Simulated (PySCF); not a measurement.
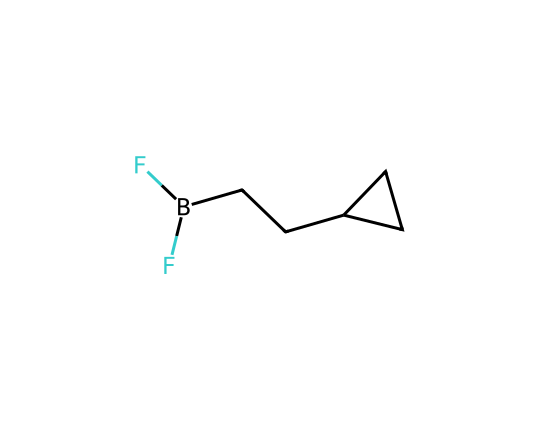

Figure made from data computed with PySCF.

### Give its SMILES.

FB(F)CCC1CC1

### What is the molecular formula?

C5H9BF2.

### An optimisation with GFN2-xTB gave a structure of which point group?

C1. Other conformers may differ.

Timing: the TDDFT wB97X-D/def2-SVPD run behind this (17 atoms in its input) took 97 s of wall time on one thread of Arm Neoverse N1, with a peak memory of 1 GiB. The host was shared, so the time is rough.
